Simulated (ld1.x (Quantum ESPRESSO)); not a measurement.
# Thulium: generating and testing a TM potential, part 2 of 2

Aim: build the potential from the settings below, then test how well it stands in for the atom: other configurations, scattering, ghost states and the plane-wave cutoff that it needs.

ld1.x (Quantum ESPRESSO) 7.5; PBE, scalar-relativistic. Step numbers count through all parts.

### 3 Transferability test

Tm.test.in

```
 &input
   title='Tm', zed=69., rel=1, dft='PBE', iswitch=2,
   config='[Xe] 4f13 5d0 6s2 6p0'
 /
 &test
   file_pseudo='Tm.UPF', nconf=8,
   configts(1)='4f13 5d0 6s2 6p0',
   configts(2)='4f13 5d0 6s1 6p0',
   configts(3)='4f13 5d0 6s0 6p0',
   configts(4)='4f12 5d0 6s0 6p0',
   configts(5)='4f11 5d0 6s0 6p0',
   configts(6)='4f13 5d0.5 6s1.5 6p0',
   configts(7)='4f12 5d0 6s2 6p0',
   configts(8)='4f13 5d0 6s1 6p1'
 /
```

Launch:

```
ld1.x < Tm.test.in > Tm.test.out
```

Tm.test.out, the pseudopotential blocks, each with the warnings that came before it:

```text
     BEWARE! Errors in PS-KS equations
     ---------------------- Testing the pseudopotential ----------------------

     Tm
     scalar relativistic calculation

     atomic number is 69.00   valence charge is 15.00
     dft =PBE   lsd =0 sic =0 latt =0  beta=0.20 tr2=1.0E-14
     mesh =1269 r(mesh) = 101.07810 xmin = -7.00 dx = 0.01250

     n l     nl             e AE (Ry)        e PS (Ry)    De AE-PS (Ry)
     4 3     4F   1(13.00)       -0.22716       -0.22714       -0.00002
     3 2     5D   1( 0.00)       -0.05795       -0.05795       -0.00000
     1 0     6S   1( 2.00)       -0.28474       -0.28474       -0.00000
     2 1     6P   1( 0.00)       -0.08229       -0.08229       -0.00000

     eps = 3.1E-15  iter =  9

     Etot =  -27134.947358 Ry,  -13567.473679 Ha, -369189.766667 eV
     Etotps =  -233.645653 Ry,    -116.822826 Ha,   -3178.911053 eV

     Ekin =     488.453245 Ry,     244.226623 Ha,    6645.744961 eV
     Encl =    -462.811709 Ry,    -231.405855 Ha,   -6296.874093 eV
     Ehrt =     206.813043 Ry,     103.406522 Ha,    2813.834802 eV
     Ecxc =     -67.243423 Ry,     -33.621712 Ha,    -914.893379 eV
     (Ecc =     -27.609089 Ry,     -13.804545 Ha,    -375.640799 eV)
     Epseu=    -398.856809 Ry,    -199.428405 Ha,   -5426.723343 eV

     ---------------------- End of pseudopotential test ----------------------

     Warning: n=2, l=1 expected 0 nodes, found 1
     ---------------------- Testing the pseudopotential ----------------------

     Tm
     scalar relativistic calculation

     atomic number is 69.00   valence charge is 15.00
     dft =PBE   lsd =0 sic =0 latt =0  beta=0.20 tr2=1.0E-14
     mesh =1269 r(mesh) = 101.07810 xmin = -7.00 dx = 0.01250

     n l     nl             e AE (Ry)        e PS (Ry)    De AE-PS (Ry)
     4 3     4F   1(13.00)       -0.71642       -0.71676        0.00034
     3 2     5D   1( 0.00)       -0.48238       -0.48425        0.00187
     1 0     6S   1( 1.00)       -0.67366       -0.67493        0.00128
     2 1     6P   1( 0.00)       -0.40459       -0.40459        0.00000

     eps = 9.3E-16  iter =  9

     Etot =  -27134.472786 Ry,  -13567.236393 Ha, -369183.309784 eV
     Etotps =  -233.170484 Ry,    -116.585242 Ha,   -3172.446051 eV
     dEtot_ae =       0.474572 Ry
     dEtot_ps =       0.475169 Ry,   Delta E=      -0.000597 Ry

     Ekin =     488.981966 Ry,     244.490983 Ha,    6652.938571 eV
     Encl =    -455.444779 Ry,    -227.722390 Ha,   -6196.641900 eV
     Ehrt =     199.791596 Ry,      99.895798 Ha,    2718.303149 eV
     Ecxc =     -66.957109 Ry,     -33.478555 Ha,    -910.997883 eV
     (Ecc =     -27.609089 Ry,     -13.804545 Ha,    -375.640799 eV)
     Epseu=    -399.542158 Ry,    -199.771079 Ha,   -5436.047988 eV

     ---------------------- End of pseudopotential test ----------------------

     ---------------------- Testing the pseudopotential ----------------------

     Tm
     scalar relativistic calculation

     atomic number is 69.00   valence charge is 15.00
     dft =PBE   lsd =0 sic =0 latt =0  beta=0.20 tr2=1.0E-14
     mesh =1269 r(mesh) = 101.07810 xmin = -7.00 dx = 0.01250

     n l     nl             e AE (Ry)        e PS (Ry)    De AE-PS (Ry)
     4 3     4F   1(13.00)       -1.29020       -1.29530        0.00509  !
     3 2     5D   1( 0.00)       -0.98717       -0.99619        0.00902  !
     1 0     6S   1( 0.00)       -1.10751       -1.11459        0.00708  !
     2 1     6P   1( 0.00)       -0.76244       -0.76244        0.00000

     eps = 9.7E-15  iter = 10

     Etot =  -27133.583487 Ry,  -13566.791744 Ha, -369171.210254 eV
     Etotps =  -232.277565 Ry,    -116.138782 Ha,   -3160.297264 eV
     dEtot_ae =       1.363871 Ry
     dEtot_ps =       1.368088 Ry,   Delta E=      -0.004217 Ry

     Ekin =     489.714552 Ry,     244.857276 Ha,    6662.905916 eV
     Encl =    -446.706205 Ry,    -223.353103 Ha,   -6077.747543 eV
     Ehrt =     192.010663 Ry,      96.005331 Ha,    2612.438154 eV
     Ecxc =     -66.650615 Ry,     -33.325307 Ha,    -906.827812 eV
     (Ecc =     -27.609089 Ry,     -13.804545 Ha,    -375.640799 eV)
     Epseu=    -400.645960 Ry,    -200.322980 Ha,   -5451.065980 eV

     ---------------------- End of pseudopotential test ----------------------

     Warning: n=1, l=0 expected 0 nodes, found 1
     Warning: n=4, l=3 expected 0 nodes, found 1
     ---------------------- Testing the pseudopotential ----------------------

     Tm
     scalar relativistic calculation

     atomic number is 69.00   valence charge is 15.00
     dft =PBE   lsd =0 sic =0 latt =0  beta=0.20 tr2=1.0E-14
     mesh =1269 r(mesh) = 101.07810 xmin = -7.00 dx = 0.01250

     n l     nl             e AE (Ry)        e PS (Ry)    De AE-PS (Ry)
     4 3     4F   1(12.00)       -2.62687       -2.84903        0.22215  !
     3 2     5D   1( 0.00)       -1.83937       -1.91503        0.07566  !
     1 0     6S   1( 0.00)       -1.76110       -2.07925        0.31815  !
     2 1     6P   1( 0.00)       -1.31400       -1.31400        0.00000

     eps = 7.8E-15  iter =  7

     Etot =  -27131.641578 Ry,  -13565.820789 Ha, -369144.789227 eV
     Etotps =  -230.235649 Ry,    -115.117825 Ha,   -3132.515593 eV
     dEtot_ae =       3.305781 Ry
     dEtot_ps =       3.410003 Ry,   Delta E=      -0.104223 Ry

     Ekin =     476.054970 Ry,     238.027485 Ha,    6477.057838 eV
     Encl =    -422.645873 Ry,    -211.322936 Ha,   -5750.390047 eV
     Ehrt =     172.370900 Ry,      86.185450 Ha,    2345.225562 eV
     Ecxc =     -64.744063 Ry,     -32.372031 Ha,    -880.887847 eV
     (Ecc =     -27.609089 Ry,     -13.804545 Ha,    -375.640799 eV)
     Epseu=    -391.271584 Ry,    -195.635792 Ha,   -5323.521099 eV

     ---------------------- End of pseudopotential test ----------------------

     ---------------------- Testing the pseudopotential ----------------------

     Tm
     scalar relativistic calculation

     atomic number is 69.00   valence charge is 15.00
     dft =PBE   lsd =0 sic =0 latt =0  beta=0.20 tr2=1.0E-14
     mesh =1269 r(mesh) = 101.07810 xmin = -7.00 dx = 0.01250

     n l     nl             e AE (Ry)        e PS (Ry)    De AE-PS (Ry)
     4 3     4F   1(11.00)       -4.16766       -4.70568        0.53802  !
     3 2     5D   1( 0.00)       -2.81781       -2.99942        0.18162  !
     1 0     6S   1( 0.00)       -2.49707       -2.49707        0.00000
     2 1     6P   1( 0.00)       -1.95602       -1.95602        0.00000

     eps = 6.1E-15  iter =  7

     Etot =  -27128.256327 Ry,  -13564.128164 Ha, -369098.730550 eV
     Etotps =  -226.479311 Ry,    -113.239655 Ha,   -3081.408001 eV
     dEtot_ae =       6.691031 Ry
     dEtot_ps =       7.166342 Ry,   Delta E=      -0.475311 Ry

     Ekin =     455.828577 Ry,     227.914288 Ha,    6201.863733 eV
     Encl =    -394.450303 Ry,    -197.225151 Ha,   -5366.769770 eV
     Ehrt =     150.714042 Ry,      75.357021 Ha,    2050.569003 eV
     Ecxc =     -62.347807 Ry,     -31.173903 Ha,    -848.285124 eV
     (Ecc =     -27.609089 Ry,     -13.804545 Ha,    -375.640799 eV)
     Epseu=    -376.223820 Ry,    -188.111910 Ha,   -5118.785842 eV

     ---------------------- End of pseudopotential test ----------------------

     ---------------------- Testing the pseudopotential ----------------------

     Tm
     scalar relativistic calculation

     atomic number is 69.00   valence charge is 15.00
     dft =PBE   lsd =0 sic =0 latt =0  beta=0.20 tr2=1.0E-14
     mesh =1269 r(mesh) = 101.07810 xmin = -7.00 dx = 0.01250

     n l     nl             e AE (Ry)        e PS (Ry)    De AE-PS (Ry)
     4 3     4F   1(13.00)       -0.21033       -0.20517       -0.00516  !
     3 2     5D   1( 0.50)       -0.05430       -0.05395       -0.00036
     1 0     6S   1( 1.50)       -0.28268       -0.28303        0.00035
     2 1     6P   1( 0.00)       -0.08541       -0.08586        0.00045

     eps = 7.6E-15  iter = 14

     Etot =  -27134.833619 Ry,  -13567.416809 Ha, -369188.219163 eV
     Etotps =  -233.531616 Ry,    -116.765808 Ha,   -3177.359496 eV
     dEtot_ae =       0.113739 Ry
     dEtot_ps =       0.114037 Ry,   Delta E=      -0.000298 Ry

     Ekin =     488.460553 Ry,     244.230277 Ha,    6645.844388 eV
     Encl =    -463.209192 Ry,    -231.604596 Ha,   -6302.282121 eV
     Ehrt =     207.093501 Ry,     103.546750 Ha,    2817.650618 eV
     Ecxc =     -67.271311 Ry,     -33.635655 Ha,    -915.272813 eV
     (Ecc =     -27.609089 Ry,     -13.804545 Ha,    -375.640799 eV)
     Epseu=    -398.605166 Ry,    -199.302583 Ha,   -5423.299568 eV

     ---------------------- End of pseudopotential test ----------------------

     ---------------------- Testing the pseudopotential ----------------------

     Tm
     scalar relativistic calculation

     atomic number is 69.00   valence charge is 15.00
     dft =PBE   lsd =0 sic =0 latt =0  beta=0.20 tr2=1.0E-14
     mesh =1269 r(mesh) = 101.07810 xmin = -7.00 dx = 0.01250

     n l     nl             e AE (Ry)        e PS (Ry)    De AE-PS (Ry)
     4 3     4F   1(12.00)       -1.35220       -1.55765        0.20545  !
     3 2     5D   1( 0.00)       -0.69236       -0.73870        0.04634  !
     1 0     6S   1( 2.00)       -0.79435       -0.79682        0.00247
     2 1     6P   1( 0.00)       -0.47873       -0.47873        0.00000

     eps = 1.5E-15  iter = 39

     Etot =  -27134.180548 Ry,  -13567.090274 Ha, -369179.333682 eV
     Etotps =  -232.792076 Ry,    -116.396038 Ha,   -3167.297546 eV
     dEtot_ae =       0.766810 Ry
     dEtot_ps =       0.853577 Ry,   Delta E=      -0.086767 Ry

     Ekin =     475.688248 Ry,     237.844124 Ha,    6472.068324 eV
     Encl =    -442.180146 Ry,    -221.090073 Ha,   -6016.167377 eV
     Ehrt =     188.956464 Ry,      94.478232 Ha,    2570.883656 eV
     Ecxc =     -65.565117 Ry,     -32.782559 Ha,    -892.058867 eV
     (Ecc =     -27.609089 Ry,     -13.804545 Ha,    -375.640799 eV)
     Epseu=    -389.691524 Ry,    -194.845762 Ha,   -5302.023283 eV

     ---------------------- End of pseudopotential test ----------------------

     BEWARE! Errors in PS-KS equations
     ---------------------- Testing the pseudopotential ----------------------

     Tm
     scalar relativistic calculation

     atomic number is 69.00   valence charge is 15.00
     dft =PBE   lsd =0 sic =0 latt =0  beta=0.20 tr2=1.0E-14
     mesh =1269 r(mesh) = 101.07810 xmin = -7.00 dx = 0.01250

     n l     nl             e AE (Ry)        e PS (Ry)    De AE-PS (Ry)
     4 3     4F   1(13.00)       -0.34072       -0.12916       -0.21156  !
     3 2     5D   1( 0.00)       -0.13641       -0.04092       -0.09548  !
     1 0     6S   1( 1.00)       -0.34910       -0.17375       -0.17535  !
     2 1     6P   1( 1.00)       -0.13167       -0.13167        0.00000

     eps = 1.8E-15  iter = 26

     Etot =  -27134.737379 Ry,  -13567.368690 Ha, -369186.909757 eV
     Etotps =   -29.593590 Ry,     -14.796795 Ha,    -402.641305 eV
     dEtot_ae =       0.209979 Ry
     dEtot_ps =     204.052063 Ry,   Delta E=    -203.842084 Ry

     Ekin =      -1.984501 Ry,      -0.992250 Ha,     -27.000507 eV
     Encl =       0.000000 Ry,       0.000000 Ha,       0.000000 eV
     Ehrt =       0.000000 Ry,       0.000000 Ha,       0.000000 eV
     Ecxc =     -27.609089 Ry,     -13.804545 Ha,    -375.640799 eV
     (Ecc =     -27.609089 Ry,     -13.804545 Ha,    -375.640799 eV)

     ---------------------- End of pseudopotential test ----------------------
```

1 test gave no usable energy difference (4f13 5d0 6s1 6p1).

Energies count from the reference configuration 4f13 5d0 6s2 6p0; the error is all-electron less pseudo. A star marks tests that logged a warning.

```csv
valence configuration,charge,ΔE all-electron (eV),error AE − PS (meV)
4f13 5d0 6s1 6p0 *,+1,6.457,-8.1
4f13 5d0 6s0 6p0,+2,18.556,-57
4f12 5d0 6s0 6p0 *,+3,44.977,-1418
4f11 5d0 6s0 6p0,+4,91.036,-6467
4f13 5d0.5 6s1.5 6p0,0,1.547,-4.1
4f12 5d0 6s2 6p0,+1,10.433,-1181
```

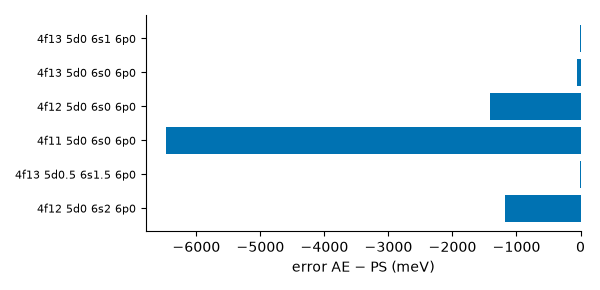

Error of the potential in each test configuration.

### 4 Logarithmic derivatives

Taken from the files of the generation run. The phase is arctan(r·u′/u) with u = r·R, unwrapped, with energies in Ry. A pole is an energy at which the radial function vanishes at the test radius. The pseudo phase is shifted by a multiple of π to meet the all-electron one at the reference energy. Levels narrower than the energy grid can be missing from the poles. The last column is the largest difference on the grid between −1 and +1 Ry.

```tsv
channel	radius (bohr)	reference (Ry)	poles AE	poles PS	window around the reference with phases within 0.05 rad (Ry)	largest difference near zero (rad)
s	3.71	-0.28	0.66	-1.88, 0.65, 3.84	-1.9 to 1.7	0.005
p	3.71	-0.08	-1.96, 1.54	-0.21, 1.62	-0.2 to 0.2	3.125
d	3.71	-0.06	0.29, 3.22	0.29, 3.20	below 4.9	0.001
f	3.71	-0.23	-0.23, 2.27	-0.23, 2.34	below 1.0	0.027
```

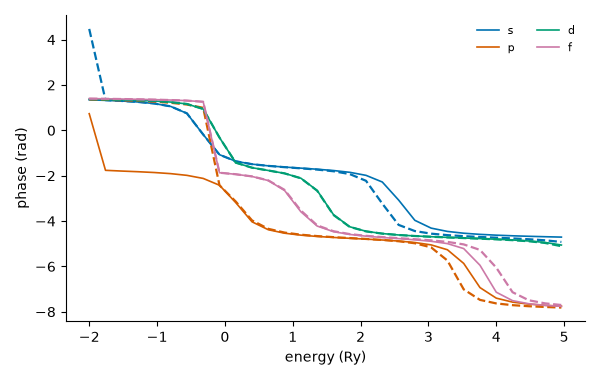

All-electron (solid) and pseudo (dashed) phases against energy.

### 5 Plane-wave convergence, by spherical Bessel functions

A separate test, outside the generator: the pseudo-atom's Hamiltonian at the reference potential is diagonalised in spherical Bessel functions j_l(qr) that vanish at 20 bohr, with q² up to the cutoff.

All-electron valence levels (Ry): 6s -0.2847, 6p -0.0823, 4f -0.2272, 5d -0.0580. The lowest levels of each channel (Ry) by cutoff; the last column sums, over occupied levels, occupation times the distance from the level at 400 Ry. A positive value at high cutoff is not a bound level.

```csv
cutoff (Ry),s #1,s #2,p #1,p #2,f #1,d #1,Σ f·Δε (mRy)
8,-1.4373,-0.2809,-0.0821,0.0488,0.0971,-0.0211,4216.7
25,-1.8978,-0.2846,-0.2038,-0.0822,0.0971,-0.0578,4209.1
50,-1.8981,-0.2847,-0.2044,-0.0822,0.0971,-0.0579,4208.9
100,-1.8982,-0.2847,-0.2044,-0.0822,0.0971,-0.0579,4208.9
180,-1.8982,-0.2847,-0.2044,-0.0822,0.0969,-0.0579,4207.4
400,-1.8982,-0.2847,-0.2044,-0.0822,-0.2267,-0.0579,0.0
```

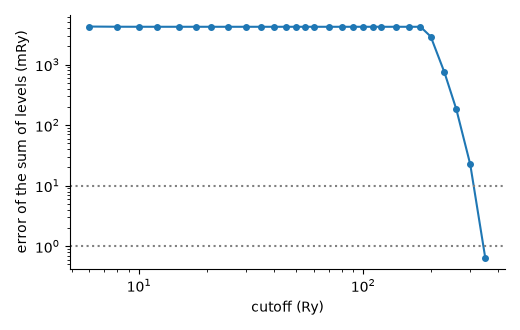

Occupation-weighted error of the valence levels against the cutoff; the dotted lines mark 10 and 1 mRy.

The sum stays within 10 mRy only somewhere over 300 Ry and within 1 mRy only somewhere over 300 Ry. The sum leaves out empty levels, which can need more. Ghost test: ghost states, bound below the all-electron valence or empty levels of the same l: s at -25.8 eV, p at -2.78 eV.

### 6 What came out

This closing draws on all 2 parts.

| quantity | value |
| --- | --- |
| cutoffs for 10 and 1 mRy, occupied levels | over 300 Ry and over 300 Ry |
| bound ghosts | s at -25.83 eV, p at -2.78 eV |
| largest test error (AE − PS) | -6467 meV, for 4f11 5d0 6s0 6p0 (1 test unsolved) |
| largest phase difference near zero energy, channels read | 3.125 rad |

In words: It has a bound ghost (s, p), a state that the atom doesn't have, and that rules the file out. By total energies transferability is poor: the largest error is 6467 meV on 91.0 eV, for 4f11 5d0 6s0 6p0. That test lies far up in energy; among those under 40 eV, nearer to bonding, the largest error is 1181 meV. Of the tests 1 gave no usable energy difference, which is a warning in itself. It counts as very hard, with over 300 Ry needed at the looser tolerance. The slowest occupied level is 4f: taken alone it needs over 300 Ry to come within 1 mRy, against 12 Ry for 6s. Near zero energy the largest phase difference among the channels read is 3.12 rad, in the p channel. A step near π is an extra or missing state, not a misfit of shape. The pseudo curves have poles with no partner nearby in the atom's: s at -1.88 Ry, p at -0.21 Ry. All of this concerns the isolated atom, not yet a solid.

The calculation behind this needed 2.1 s on one thread of Arm Neoverse V2. The machine was shared with other jobs, which can slow a run.
